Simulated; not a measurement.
Molecular dynamics, with input and output: TaHCl4O (part 1 of 3)

The run: molecular dynamics of TaHCl4O. Method and program: RKS PBE/def2-SVP.

It belongs to a series of runs on one base structure; here: dynamics from the start. Figures and captions count atoms from 1; the log counts them from 0 in places.

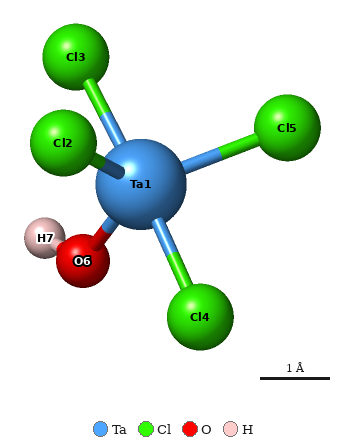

Figure 1. The structure as given in the input (ball-and-stick view, seen at a tilt; atoms are numbered from 1 in the order of the input). Sticks mark near contacts.

### Input file
```yaml
crystal:
  periodic: [false, false, false]
  atoms:
    - { symbol: Ta, position_ang: [-0.031898, 0.064334, -0.022944] }
    - { symbol: Cl, position_ang: [2.274893, -0.065768, 0.040246] }
    - { symbol: Cl, position_ang: [-0.111482, 0.009461, 2.344909] }
    - { symbol: Cl, position_ang: [-0.044714, -0.022246, -2.362416] }
    - { symbol: Cl, position_ang: [-1.073741, 2.127611, -0.025637] }
    - { symbol: O, position_ang: [-1.070234, -1.520941, -0.005911] }
    - { symbol: H, position_ang: [-1.374125, -1.968252, 0.807754] }
basis:
  gaussian: { orbitals: def2-SVP }
hamiltonian:
  xc: pbe
md:
  timestep: 0.25
  n_steps: 250
  ensemble: nve
  temperature: 500.0
  initial_velocities: maxwell_boltzmann
  seed: 817974
```

Run on 4 threads of Arm Neoverse V1, 24 GiB of memory available, shared host.

Command:
```bash
dft run input.yaml --threads 4 --pin off --max-ram 5120MiB --backend cpu --events-out ev --progress --plain --runs-dir out
```

### Log
```
Engine: dft, aarch64-unknown-linux-gnu
Functional definition: PBE
  parameter kappa = 0.804
  parameter beta = 0.06672455060314922
  exchange = pbe_x(kappa = kappa, mu = beta*pi^2/3)
  correlation = pbe_c(beta = beta)
1285 factors; their error is unknown
mean field evaluation 1: about -53668.1419 eV, gradient 6.0e1 eV
mean field evaluation 2: about -53496.6415 eV, gradient 2.5e2 eV
mean field evaluation 4: about -53674.1666 eV, gradient 1.9e1 eV
mean field evaluation 8: about -53675.0976 eV, gradient 3.1e-1 eV
mean field evaluation 16: about -53675.0249 eV, gradient 2.8e-3 eV
mean field -53675.02486384 eV, -1972.5207815077 hartree, gradient 4.3e-5 eV, S^2 0.000000; 0 other end points of the search recorded, 0 dependent functions left out
the calculation of the forces begins
reference -53675.02492631 eV, -1972.5207838032 hartree; 45, 45 occupied and 78, 78 virtual orbitals, 1285 factors
md step     0: t =     0.00 fs  T =   500.0 K  F+E_penalty+E_count = -53675.02486384 eV  E_kin = 0.323150 eV  conserved = -53674.70171385 eV  (29 SCF iters)
these checks for a lower state are left out or cut short: starts, cluster_reference, orbital_swaps, neighbouring_geometries, increment
1285 factors; their error is unknown
mean field -53675.02329817 eV, -1972.5207239701 hartree, gradient 1.5e-5 eV, S^2 0.000000; 0 other end points of the search recorded, 0 dependent functions left out
the calculation of the forces begins
reference -53675.02336061 eV, -1972.5207262650 hartree; 45, 45 occupied and 78, 78 virtual orbitals, 1285 factors
md step     1: t =     0.25 fs  T =   497.6 K  F+E_penalty+E_count = -53675.02329817 eV  E_kin = 0.321609 eV  conserved = -53674.70168962 eV  (32 SCF iters)
[... from here on the SCF iterations and repeated set-up lines of each step are left out, up to the last step ...]
md step     2: t =     0.50 fs  T =   491.0 K  F+E_penalty+E_count = -53675.01900124 eV  E_kin = 0.317352 eV  conserved = -53674.70164896 eV  (32 SCF iters)
md step     3: t =     0.75 fs  T =   481.2 K  F+E_penalty+E_count = -53675.01257273 eV  E_kin = 0.310975 eV  conserved = -53674.70159822 eV  (32 SCF iters)
md step     4: t =     1.00 fs  T =   469.2 K  F+E_penalty+E_count = -53675.00478107 eV  E_kin = 0.303237 eV  conserved = -53674.70154395 eV  (32 SCF iters)
md step     5: t =     1.25 fs  T =   456.4 K  F+E_penalty+E_count = -53674.99646411 eV  E_kin = 0.294973 eV  conserved = -53674.70149117 eV  (32 SCF iters)
md step     6: t =     1.50 fs  T =   444.1 K  F+E_penalty+E_count = -53674.98844421 eV  E_kin = 0.287000 eV  conserved = -53674.70144443 eV  (32 SCF iters)
md step     7: t =     1.75 fs  T =   433.3 K  F+E_penalty+E_count = -53674.98145761 eV  E_kin = 0.280051 eV  conserved = -53674.70140668 eV  (32 SCF iters)
md step     8: t =     2.00 fs  T =   425.1 K  F+E_penalty+E_count = -53674.97610278 eV  E_kin = 0.274723 eV  conserved = -53674.70138005 eV  (32 SCF iters)
md step     9: t =     2.25 fs  T =   420.0 K  F+E_penalty+E_count = -53674.97280385 eV  E_kin = 0.271438 eV  conserved = -53674.70136581 eV  (32 SCF iters)
md step    10: t =     2.50 fs  T =   418.4 K  F+E_penalty+E_count = -53674.97178787 eV  E_kin = 0.270423 eV  conserved = -53674.70136465 eV  (32 SCF iters)
md step    11: t =     2.75 fs  T =   420.4 K  F+E_penalty+E_count = -53674.97307350 eV  E_kin = 0.271697 eV  conserved = -53674.70137654 eV  (32 SCF iters)
md step    12: t =     3.00 fs  T =   425.6 K  F+E_penalty+E_count = -53674.97647048 eV  E_kin = 0.275069 eV  conserved = -53674.70140106 eV  (32 SCF iters)
md step    13: t =     3.25 fs  T =   433.5 K  F+E_penalty+E_count = -53674.98158889 eV  E_kin = 0.280152 eV  conserved = -53674.70143688 eV  (32 SCF iters)
md step    14: t =     3.50 fs  T =   443.1 K  F+E_penalty+E_count = -53674.98786033 eV  E_kin = 0.286378 eV  conserved = -53674.70148205 eV  (32 SCF iters)
md step    15: t =     3.75 fs  T =   453.4 K  F+E_penalty+E_count = -53674.99457200 eV  E_kin = 0.293038 eV  conserved = -53674.70153385 eV  (32 SCF iters)
md step    16: t =     4.00 fs  T =   463.1 K  F+E_penalty+E_count = -53675.00091533 eV  E_kin = 0.299327 eV  conserved = -53674.70158792 eV  (32 SCF iters)
md step    17: t =     4.25 fs  T =   471.0 K  F+E_penalty+E_count = -53675.00605348 eV  E_kin = 0.304414 eV  conserved = -53674.70163945 eV  (32 SCF iters)
md step    18: t =     4.50 fs  T =   475.8 K  F+E_penalty+E_count = -53675.00920299 eV  E_kin = 0.307521 eV  conserved = -53674.70168205 eV  (32 SCF iters)
md step    19: t =     4.75 fs  T =   476.6 K  F+E_penalty+E_count = -53675.00973100 eV  E_kin = 0.308022 eV  conserved = -53674.70170943 eV  (32 SCF iters)
md step    20: t =     5.00 fs  T =   472.8 K  F+E_penalty+E_count = -53675.00725493 eV  E_kin = 0.305539 eV  conserved = -53674.70171562 eV  (32 SCF iters)
md step    21: t =     5.25 fs  T =   464.2 K  F+E_penalty+E_count = -53675.00173243 eV  E_kin = 0.300036 eV  conserved = -53674.70169656 eV  (32 SCF iters)
md step    22: t =     5.50 fs  T =   451.6 K  F+E_penalty+E_count = -53674.99352030 eV  E_kin = 0.291869 eV  conserved = -53674.70165146 eV  (32 SCF iters)
md step    23: t =     5.75 fs  T =   436.0 K  F+E_penalty+E_count = -53674.98338045 eV  E_kin = 0.281796 eV  conserved = -53674.70158411 eV  (32 SCF iters)
md step    24: t =     6.00 fs  T =   419.2 K  F+E_penalty+E_count = -53674.97241452 eV  E_kin = 0.270911 eV  conserved = -53674.70150337 eV  (32 SCF iters)
md step    25: t =     6.25 fs  T =   403.1 K  F+E_penalty+E_count = -53674.96192172 eV  E_kin = 0.260499 eV  conserved = -53674.70142225 eV  (32 SCF iters)
md step    26: t =     6.50 fs  T =   389.7 K  F+E_penalty+E_count = -53674.95319447 eV  E_kin = 0.251839 eV  conserved = -53674.70135540 eV  (32 SCF iters)
md step    27: t =     6.75 fs  T =   380.6 K  F+E_penalty+E_count = -53674.94728928 eV  E_kin = 0.245973 eV  conserved = -53674.70131630 eV  (32 SCF iters)
md step    28: t =     7.00 fs  T =   376.8 K  F+E_penalty+E_count = -53674.94482294 eV  E_kin = 0.243510 eV  conserved = -53674.70131288 eV  (32 SCF iters)
md step    29: t =     7.25 fs  T =   378.3 K  F+E_penalty+E_count = -53674.94584940 eV  E_kin = 0.244504 eV  conserved = -53674.70134581 eV  (32 SCF iters)
md step    30: t =     7.50 fs  T =   384.4 K  F+E_penalty+E_count = -53674.94984934 eV  E_kin = 0.248441 eV  conserved = -53674.70140813 eV  (32 SCF iters)
md step    31: t =     7.75 fs  T =   393.5 K  F+E_penalty+E_count = -53674.95583646 eV  E_kin = 0.254349 eV  conserved = -53674.70148741 eV  (33 SCF iters)
md step    32: t =     8.00 fs  T =   403.8 K  F+E_penalty+E_count = -53674.96254973 eV  E_kin = 0.260981 eV  conserved = -53674.70156874 eV  (32 SCF iters)
md step    33: t =     8.25 fs  T =   413.2 K  F+E_penalty+E_count = -53674.96868261 eV  E_kin = 0.267044 eV  conserved = -53674.70163869 eV  (32 SCF iters)
md step    34: t =     8.50 fs  T =   419.9 K  F+E_penalty+E_count = -53674.97309404 eV  E_kin = 0.271406 eV  conserved = -53674.70168762 eV  (32 SCF iters)
md step    35: t =     8.75 fs  T =   422.8 K  F+E_penalty+E_count = -53674.97496251 eV  E_kin = 0.273252 eV  conserved = -53674.70171098 eV  (32 SCF iters)
md step    36: t =     9.00 fs  T =   421.1 K  F+E_penalty+E_count = -53674.97386394 eV  E_kin = 0.272155 eV  conserved = -53674.70170871 eV  (32 SCF iters)
md step    37: t =     9.25 fs  T =   414.8 K  F+E_penalty+E_count = -53674.96977725 eV  E_kin = 0.268093 eV  conserved = -53674.70168450 eV  (32 SCF iters)
md step    38: t =     9.50 fs  T =   404.4 K  F+E_penalty+E_count = -53674.96303283 eV  E_kin = 0.261389 eV  conserved = -53674.70164413 eV  (33 SCF iters)
md step    39: t =     9.75 fs  T =   390.9 K  F+E_penalty+E_count = -53674.95422645 eV  E_kin = 0.252633 eV  conserved = -53674.70159371 eV  (32 SCF iters)
md step    40: t =    10.00 fs  T =   375.3 K  F+E_penalty+E_count = -53674.94412107 eV  E_kin = 0.242581 eV  conserved = -53674.70153981 eV  (32 SCF iters)
md step    41: t =    10.25 fs  T =   359.1 K  F+E_penalty+E_count = -53674.93354879 eV  E_kin = 0.232061 eV  conserved = -53674.70148774 eV  (32 SCF iters)
md step    42: t =    10.50 fs  T =   343.3 K  F+E_penalty+E_count = -53674.92332567 eV  E_kin = 0.221884 eV  conserved = -53674.70144124 eV  (32 SCF iters)
md step    43: t =    10.75 fs  T =   329.2 K  F+E_penalty+E_count = -53674.91418450 eV  E_kin = 0.212781 eV  conserved = -53674.70140390 eV  (33 SCF iters)
md step    44: t =    11.00 fs  T =   317.7 K  F+E_penalty+E_count = -53674.90672103 eV  E_kin = 0.205344 eV  conserved = -53674.70137724 eV  (33 SCF iters)
md step    45: t =    11.25 fs  T =   309.4 K  F+E_penalty+E_count = -53674.90135991 eV  E_kin = 0.199997 eV  conserved = -53674.70136285 eV  (32 SCF iters)
md step    46: t =    11.50 fs  T =   304.8 K  F+E_penalty+E_count = -53674.89833086 eV  E_kin = 0.196970 eV  conserved = -53674.70136135 eV  (32 SCF iters)
md step    47: t =    11.75 fs  T =   303.7 K  F+E_penalty+E_count = -53674.89765776 eV  E_kin = 0.196285 eV  conserved = -53674.70137281 eV  (32 SCF iters)
md step    48: t =    12.00 fs  T =   306.0 K  F+E_penalty+E_count = -53674.89915776 eV  E_kin = 0.197761 eV  conserved = -53674.70139669 eV  (32 SCF iters)
md step    49: t =    12.25 fs  T =   311.0 K  F+E_penalty+E_count = -53674.90245049 eV  E_kin = 0.201019 eV  conserved = -53674.70143184 eV  (32 SCF iters)
md step    50: t =    12.50 fs  T =   318.0 K  F+E_penalty+E_count = -53674.90697832 eV  E_kin = 0.205502 eV  conserved = -53674.70147634 eV  (32 SCF iters)
md step    51: t =    12.75 fs  T =   325.7 K  F+E_penalty+E_count = -53674.91203956 eV  E_kin = 0.210512 eV  conserved = -53674.70152731 eV  (32 SCF iters)
md step    52: t =    13.00 fs  T =   333.1 K  F+E_penalty+E_count = -53674.91683668 eV  E_kin = 0.215256 eV  conserved = -53674.70158084 eV  (33 SCF iters)
md step    53: t =    13.25 fs  T =   338.7 K  F+E_penalty+E_count = -53674.92054132 eV  E_kin = 0.218909 eV  conserved = -53674.70163207 eV  (32 SCF iters)
md step    54: t =    13.50 fs  T =   341.5 K  F+E_penalty+E_count = -53674.92237496 eV  E_kin = 0.220700 eV  conserved = -53674.70167455 eV  (33 SCF iters)
md step    55: t =    13.75 fs  T =   340.4 K  F+E_penalty+E_count = -53674.92170496 eV  E_kin = 0.220003 eV  conserved = -53674.70170235 eV  (32 SCF iters)
md step    56: t =    14.00 fs  T =   334.9 K  F+E_penalty+E_count = -53674.91814224 eV  E_kin = 0.216433 eV  conserved = -53674.70170943 eV  (33 SCF iters)
md step    57: t =    14.25 fs  T =   324.8 K  F+E_penalty+E_count = -53674.91163157 eV  E_kin = 0.209940 eV  conserved = -53674.70169167 eV  (33 SCF iters)
md step    58: t =    14.50 fs  T =   310.8 K  F+E_penalty+E_count = -53674.90251128 eV  E_kin = 0.200863 eV  conserved = -53674.70164801 eV  (32 SCF iters)
md step    59: t =    14.75 fs  T =   293.9 K  F+E_penalty+E_count = -53674.89152219 eV  E_kin = 0.189940 eV  conserved = -53674.70158201 eV  (32 SCF iters)
md step    60: t =    15.00 fs  T =   275.8 K  F+E_penalty+E_count = -53674.87974637 eV  E_kin = 0.178244 eV  conserved = -53674.70150222 eV  (32 SCF iters)
md step    61: t =    15.25 fs  T =   258.5 K  F+E_penalty+E_count = -53674.86847001 eV  E_kin = 0.167049 eV  conserved = -53674.70142131 eV  (32 SCF iters)
md step    62: t =    15.50 fs  T =   243.9 K  F+E_penalty+E_count = -53674.85898385 eV  E_kin = 0.157630 eV  conserved = -53674.70135393 eV  (32 SCF iters)
md step    63: t =    15.75 fs  T =   233.7 K  F+E_penalty+E_count = -53674.85235592 eV  E_kin = 0.151043 eV  conserved = -53674.70131330 eV  (32 SCF iters)
md step    64: t =    16.00 fs  T =   228.9 K  F+E_penalty+E_count = -53674.84922793 eV  E_kin = 0.147920 eV  conserved = -53674.70130777 eV  (32 SCF iters)
md step    65: t =    16.25 fs  T =   229.5 K  F+E_penalty+E_count = -53674.84968724 eV  E_kin = 0.148349 eV  conserved = -53674.70133844 eV  (32 SCF iters)
md step    66: t =    16.50 fs  T =   235.0 K  F+E_penalty+E_count = -53674.85324977 eV  E_kin = 0.151851 eV  conserved = -53674.70139888 eV  (32 SCF iters)
md step    67: t =    16.75 fs  T =   243.7 K  F+E_penalty+E_count = -53674.85895869 eV  E_kin = 0.157482 eV  conserved = -53674.70147694 eV  (33 SCF iters)
md step    68: t =    17.00 fs  T =   253.8 K  F+E_penalty+E_count = -53674.86557118 eV  E_kin = 0.164013 eV  conserved = -53674.70155802 eV  (33 SCF iters)
md step    69: t =    17.25 fs  T =   263.3 K  F+E_penalty+E_count = -53674.87178401 eV  E_kin = 0.170156 eV  conserved = -53674.70162845 eV  (32 SCF iters)
md step    70: t =    17.50 fs  T =   270.4 K  F+E_penalty+E_count = -53674.87644592 eV  E_kin = 0.174767 eV  conserved = -53674.70167873 eV  (32 SCF iters)
md step    71: t =    17.75 fs  T =   273.9 K  F+E_penalty+E_count = -53674.87871355 eV  E_kin = 0.177010 eV  conserved = -53674.70170375 eV  (32 SCF iters)
md step    72: t =    18.00 fs  T =   273.0 K  F+E_penalty+E_count = -53674.87813484 eV  E_kin = 0.176432 eV  conserved = -53674.70170331 eV  (32 SCF iters)
md step    73: t =    18.25 fs  T =   267.6 K  F+E_penalty+E_count = -53674.87465876 eV  E_kin = 0.172978 eV  conserved = -53674.70168090 eV  (32 SCF iters)
md step    74: t =    18.50 fs  T =   258.3 K  F+E_penalty+E_count = -53674.86858741 eV  E_kin = 0.166946 eV  conserved = -53674.70164184 eV  (32 SCF iters)
md step    75: t =    18.75 fs  T =   245.9 K  F+E_penalty+E_count = -53674.86049339 eV  E_kin = 0.158901 eV  conserved = -53674.70159224 eV  (32 SCF iters)
md step    76: t =    19.00 fs  T =   231.4 K  F+E_penalty+E_count = -53674.85112284 eV  E_kin = 0.149584 eV  conserved = -53674.70153890 eV  (32 SCF iters)
md step    77: t =    19.25 fs  T =   216.3 K  F+E_penalty+E_count = -53674.84129713 eV  E_kin = 0.139810 eV  conserved = -53674.70148677 eV  (32 SCF iters)
md step    78: t =    19.50 fs  T =   201.7 K  F+E_penalty+E_count = -53674.83182891 eV  E_kin = 0.130389 eV  conserved = -53674.70144008 eV  (32 SCF iters)
md step    79: t =    19.75 fs  T =   188.8 K  F+E_penalty+E_count = -53674.82345250 eV  E_kin = 0.122051 eV  conserved = -53674.70140195 eV  (32 SCF iters)
md step    80: t =    20.00 fs  T =   178.5 K  F+E_penalty+E_count = -53674.81677140 eV  E_kin = 0.115397 eV  conserved = -53674.70137458 eV  (32 SCF iters)
md step    81: t =    20.25 fs  T =   171.5 K  F+E_penalty+E_count = -53674.81222137 eV  E_kin = 0.110862 eV  conserved = -53674.70135929 eV  (32 SCF iters)
md step    82: t =    20.50 fs  T =   168.2 K  F+E_penalty+E_count = -53674.81004690 eV  E_kin = 0.108690 eV  conserved = -53674.70135670 eV  (32 SCF iters)
md step    83: t =    20.75 fs  T =   168.5 K  F+E_penalty+E_count = -53674.81028937 eV  E_kin = 0.108922 eV  conserved = -53674.70136696 eV  (32 SCF iters)
md step    84: t =    21.00 fs  T =   172.4 K  F+E_penalty+E_count = -53674.81278496 eV  E_kin = 0.111395 eV  conserved = -53674.70138962 eV  (32 SCF iters)
md step    85: t =    21.25 fs  T =   179.1 K  F+E_penalty+E_count = -53674.81717285 eV  E_kin = 0.115749 eV  conserved = -53674.70142360 eV  (32 SCF iters)
md step    86: t =    21.50 fs  T =   187.9 K  F+E_penalty+E_count = -53674.82291404 eV  E_kin = 0.121447 eV  conserved = -53674.70146708 eV  (32 SCF iters)
md step    87: t =    21.75 fs  T =   197.7 K  F+E_penalty+E_count = -53674.82932278 eV  E_kin = 0.127805 eV  conserved = -53674.70151734 eV  (32 SCF iters)
md step    88: t =    22.00 fs  T =   207.4 K  F+E_penalty+E_count = -53674.83561262 eV  E_kin = 0.134042 eV  conserved = -53674.70157059 eV  (32 SCF iters)
md step    89: t =    22.25 fs  T =   215.6 K  F+E_penalty+E_count = -53674.84095908 eV  E_kin = 0.139337 eV  conserved = -53674.70162213 eV  (32 SCF iters)
md step    90: t =    22.50 fs  T =   221.1 K  F+E_penalty+E_count = -53674.84457800 eV  E_kin = 0.142912 eV  conserved = -53674.70166582 eV  (32 SCF iters)
md step    91: t =    22.75 fs  T =   223.0 K  F+E_penalty+E_count = -53674.84581900 eV  E_kin = 0.144124 eV  conserved = -53674.70169544 eV  (32 SCF iters)
md step    92: t =    23.00 fs  T =   220.6 K  F+E_penalty+E_count = -53674.84426354 eV  E_kin = 0.142558 eV  conserved = -53674.70170508 eV  (32 SCF iters)
md step    93: t =    23.25 fs  T =   213.7 K  F+E_penalty+E_count = -53674.83981557 eV  E_kin = 0.138125 eV  conserved = -53674.70169036 eV  (32 SCF iters)
md step    94: t =    23.50 fs  T =   202.9 K  F+E_penalty+E_count = -53674.83276552 eV  E_kin = 0.131116 eV  conserved = -53674.70164987 eV  (32 SCF iters)
md step    95: t =    23.75 fs  T =   189.1 K  F+E_penalty+E_count = -53674.82380572 eV  E_kin = 0.122219 eV  conserved = -53674.70158656 eV  (32 SCF iters)
md step    96: t =    24.00 fs  T =   174.0 K  F+E_penalty+E_count = -53674.81397806 eV  E_kin = 0.112470 eV  conserved = -53674.70150834 eV  (32 SCF iters)
md step    97: t =    24.25 fs  T =   159.6 K  F+E_penalty+E_count = -53674.80454627 eV  E_kin = 0.103119 eV  conserved = -53674.70142741 eV  (32 SCF iters)
md step    98: t =    24.50 fs  T =   147.7 K  F+E_penalty+E_count = -53674.79680329 eV  E_kin = 0.095445 eV  conserved = -53674.70135826 eV  (32 SCF iters)
md step    99: t =    24.75 fs  T =   140.1 K  F+E_penalty+E_count = -53674.79184624 eV  E_kin = 0.090532 eV  conserved = -53674.70131438 eV  (32 SCF iters)
md step   100: t =    25.00 fs  T =   137.8 K  F+E_penalty+E_count = -53674.79036832 eV  E_kin = 0.089064 eV  conserved = -53674.70130469 eV  (32 SCF iters)
md step   101: t =    25.25 fs  T =   141.1 K  F+E_penalty+E_count = -53674.79252085 eV  E_kin = 0.091189 eV  conserved = -53674.70133143 eV  (32 SCF iters)
md step   102: t =    25.50 fs  T =   149.3 K  F+E_penalty+E_count = -53674.79788169 eV  E_kin = 0.096493 eV  conserved = -53674.70138892 eV  (32 SCF iters)
md step   103: t =    25.75 fs  T =   161.0 K  F+E_penalty+E_count = -53674.80554095 eV  E_kin = 0.104075 eV  conserved = -53674.70146561 eV  (32 SCF iters)
md step   104: t =    26.00 fs  T =   174.4 K  F+E_penalty+E_count = -53674.81427854 eV  E_kin = 0.112731 eV  conserved = -53674.70154719 eV  (32 SCF iters)
md step   105: t =    26.25 fs  T =   187.5 K  F+E_penalty+E_count = -53674.82278676 eV  E_kin = 0.121167 eV  conserved = -53674.70161978 eV  (32 SCF iters)
md step   106: t =    26.50 fs  T =   198.4 K  F+E_penalty+E_count = -53674.82988554 eV  E_kin = 0.128213 eV  conserved = -53674.70167299 eV  (32 SCF iters)
md step   107: t =    26.75 fs  T =   205.8 K  F+E_penalty+E_count = -53674.83468699 eV  E_kin = 0.132986 eV  conserved = -53674.70170137 eV  (32 SCF iters)
```

Timing: the PBE/def2-SVP dynamics run behind this (7 atoms in its input) took 8.8 min on 4 threads of Arm Neoverse V1. The machine was shared, and the program was a development build.
